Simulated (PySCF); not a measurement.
System: CH₆BFGe, SMILES C[B](F)[GeH3], singlet.

Vertical TDDFT excitations, CAM-B3LYP/def2-SVPD, PySCF, at a GFN2-xTB geometry (no frequency check), gas phase.

Q: Where does it absorb, and how strongly?

A: The lowest singlet lies at 5.25 eV (236 nm, f = 0.007); the brightest of the first 8 is S5 at 8.20 eV (151 nm), f = 0.071, mainly HOMO → LUMO+3 (79 %). No singlet lies below 3.1 eV (beyond 400 nm), so at this level no vertical transition falls in the visible.


```tsv
state	E (eV)	λ (nm)	f	main character
S1	5.25	236	0.007	HOMO → LUMO (96 %)
S2	7.28	170	0.005	HOMO−1 → LUMO (97 %)
S3	7.47	166	0.059	HOMO → LUMO+1 (96 %)
S4	7.61	163	0.066	HOMO−2 → LUMO (93 %)
S5	8.20	151	0.071	HOMO → LUMO+3 (79 %)
S6	8.39	148	0.010	HOMO−3 → LUMO (90 %)
S7	8.71	142	0.063	HOMO → LUMO+2 (76 %)
S8	8.73	142	0.055	HOMO → LUMO+4 (52 %)
```

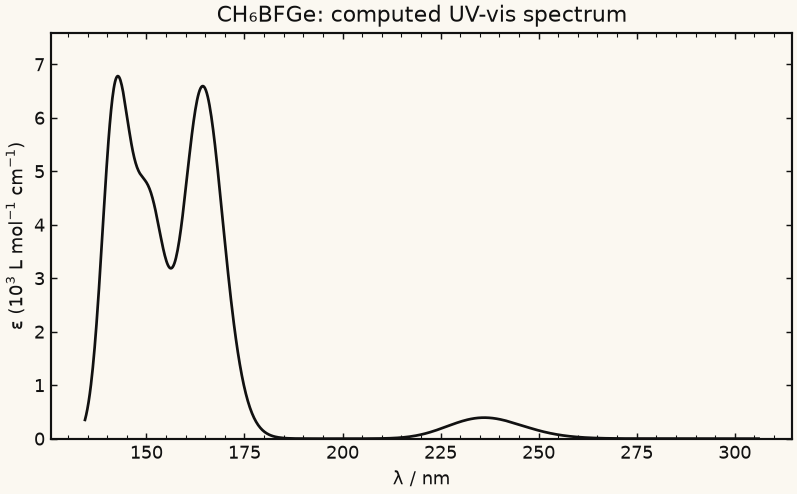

The lowest 8 singlet states are shown; each is broadened by a Gaussian of 1/e half-width 0.30 eV.

Caveats: the tight-binding geometry is rougher than a DFT one and adds to the error; core orbitals are frozen in the response.

Time and hardware: the TDDFT CAM-B3LYP/def2-SVPD run behind this (10 atoms in its input) took 18 s (wall time) on one thread of Arm Neoverse V1, with a peak memory of 0.61 GiB. The host was shared with other jobs, which can slow a run.
